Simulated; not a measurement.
**Two runs on SiH4O3**

System: SiH4O3, SMILES O[SiH](O)O.
Method of the first run: RKS wB97M-V/def2-SVP.

The geometry comes from this level: PBE0-D4/def2-TZVP. Text and figures count atoms from 1; the logs count them from 0 in places.

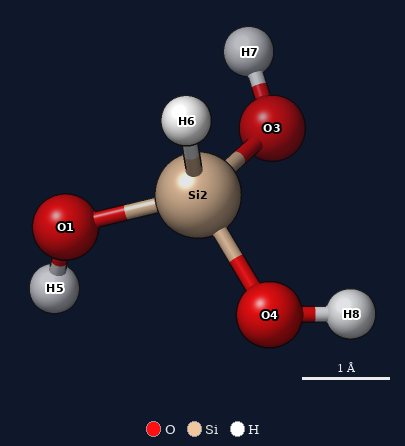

Fig. 1: The input geometry (ball-and-stick view, seen at a tilt; atoms are numbered from 1 in the order of the input). Bond lengths as drawn: H–O 0.96 Å, H–Si 1.48 Å and O–Si 1.63 to 1.64 Å.

Input file, the first run:
```yaml
crystal:
  periodic: [false, false, false]
  atoms:
    - {symbol: O, position_ang: [0.057946, 1.618752, -0.224987]}
    - {symbol: Si, position_ang: [-0.171601, 0.082577, 0.269152]}
    - {symbol: O, position_ang: [1.169263, -0.861099, 0.196528]}
    - {symbol: O, position_ang: [-1.250795, -0.639740, -0.721278]}
    - {symbol: H, position_ang: [0.176846, 1.769777, -1.164462]}
    - {symbol: H, position_ang: [-0.642782, 0.209359, 1.662004]}
    - {symbol: H, position_ang: [1.894934, -0.654956, 0.786827]}
    - {symbol: H, position_ang: [-1.141711, -1.581669, -0.859684]}
basis:
  gaussian: {orbitals: def2-SVP}
hamiltonian: {xc: {name: wB97M-V}}
output: {orbitals: {seedname: orbitals}}
```

Hardware: 2 CPU threads, shared host.

Output (the first run):
```
Functional definition: wB97M-V
  parameter omega = 0.3/bohr
  parameter cx = 0.15
  parameter cx01 = 1.007
  parameter cx10 = 0.259
  parameter css00 = 0.443
  parameter css04 = -1.437
  parameter css10 = -4.535
  parameter css20 = -3.390
  parameter css43 = 4.278
  parameter cos00 = 1.000
  parameter cos10 = 1.358
  parameter cos20 = 2.924
  parameter cos21 = -8.812
  parameter cos60 = -1.390
  parameter cos61 = 9.142
  parameter b = 6.0
  parameter c = 0.01
  gx(w, u) = 1 - cx + cx01*u + cx10*w
  gss(w, u) = css00 + css04*u^4 + css10*w + css20*w^2 + css43*w^4*u^3
  gos(w, u) = cos00 + cos10*w + (cos20 + cos21*u)*w^2 + (cos60 + cos61*u)*w^6
  exchange = spin_sum(e_x_unif_sr(omega)*gx(b97_w, b97_u_x)) + cx*exact_x_sr(omega) + exact_x_lr(omega)
  correlation = spin_sum(e_c_pw_mod_same_spin*gss(b97_w, b97_u_same))
      + integral(e_c_pw_mod_opposite_spin*gos(b97_w_opposite, b97_u_opposite)) + vv10(b, c)
857 factors; their error is unknown
218 factors; integrals over basis functions are off by at most 7.9e-6 eV
mean field evaluation 1: about -14070.2374 eV, gradient 6.6e1 eV
mean field evaluation 2: about -14070.4847 eV, gradient 6.7e1 eV
mean field evaluation 4: about -14077.7080 eV, gradient 4.3e-1 eV
mean field evaluation 8: about -14077.7296 eV, gradient 1.0e-1 eV
mean field evaluation 16: about -14077.7296 eV, gradient 1.3e-5 eV
mean field -14077.72959395 eV, -517.3470203496 hartree, gradient 1.3e-5 eV, S^2 0.000000; 0 other end points of the search recorded, 0 dependent functions left out
reference -14077.72962923 eV, -517.3470216465 hartree; 21, 21 occupied and 59, 59 virtual orbitals, 857 factors
Total energy: -14077.72962923 eV, -517.3470216465 hartree
```

The input of the second run differs as follows (lines with − go, lines with + come):
```diff
-  gaussian: {orbitals: def2-SVP}
+  gaussian: {orbitals: "def2-QZVPP.json"}
```

What does this change do to the results?

The total energy of the second run is 275.0 kcal/mol lower, which measures the change of settings and not a stability. The HOMO goes from −11.13 to −11.51 eV. The LUMO goes from 3.10 to 1.58 eV. The basis functions go from 80 to 361.

Output (the second run):
```
Functional definition: wB97M-V
  parameter omega = 0.3/bohr
  parameter cx = 0.15
  parameter cx01 = 1.007
  parameter cx10 = 0.259
  parameter css00 = 0.443
  parameter css04 = -1.437
  parameter css10 = -4.535
  parameter css20 = -3.390
  parameter css43 = 4.278
  parameter cos00 = 1.000
  parameter cos10 = 1.358
  parameter cos20 = 2.924
  parameter cos21 = -8.812
  parameter cos60 = -1.390
  parameter cos61 = 9.142
  parameter b = 6.0
  parameter c = 0.01
  gx(w, u) = 1 - cx + cx01*u + cx10*w
  gss(w, u) = css00 + css04*u^4 + css10*w + css20*w^2 + css43*w^4*u^3
  gos(w, u) = cos00 + cos10*w + (cos20 + cos21*u)*w^2 + (cos60 + cos61*u)*w^6
  exchange = spin_sum(e_x_unif_sr(omega)*gx(b97_w, b97_u_x)) + cx*exact_x_sr(omega) + exact_x_lr(omega)
  correlation = spin_sum(e_c_pw_mod_same_spin*gss(b97_w, b97_u_same))
      + integral(e_c_pw_mod_opposite_spin*gos(b97_w_opposite, b97_u_opposite)) + vv10(b, c)
1151 factors; their error is unknown
287 factors; integrals over basis functions are off by at most 9.2e-6 eV
mean field evaluation 1: about -14080.5755 eV, gradient 7.7e1 eV
mean field evaluation 2: about -14079.2607 eV, gradient 8.4e1 eV
mean field evaluation 4: about -14089.6497 eV, gradient 7.0e-1 eV
mean field evaluation 8: about -14089.6515 eV, gradient 2.2e-2 eV
mean field evaluation 16: about -14089.6528 eV, gradient 5.6e-5 eV
mean field -14089.65279090 eV, -517.7851897559 hartree, gradient 5.6e-5 eV, S^2 0.000000; 0 other end points of the search recorded, 0 dependent functions left out
reference -14089.65284185 eV, -517.7851916281 hartree; 21, 21 occupied and 340, 340 virtual orbitals, 1151 factors
Total energy: -14089.65284185 eV, -517.7851916281 hartree
```

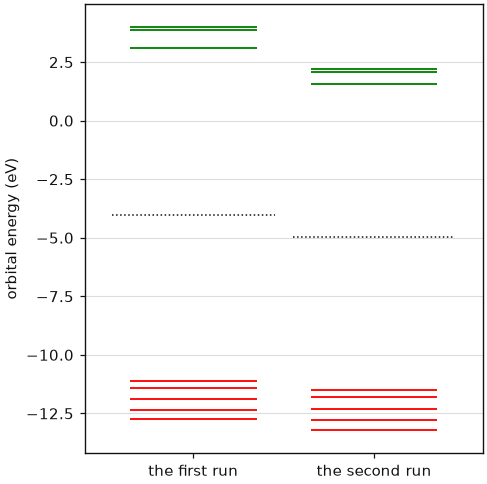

Fig. 2: The five highest filled and three lowest empty orbital energies of the two runs; the dotted lines part filled from empty levels. The HOMO–LUMO gap is 14.23 eV in the first run and 13.09 eV in the second run.

The two runs side by side:

```tsv
quantity	the first run	the second run
outcome	converged	converged
total energy (hartree)	−517.347022	−517.785192
HOMO (eV)	−11.13	−11.51
LUMO (eV)	3.10	1.58
basis functions	80	361
wall time (shared host)	3 s	15 s
```
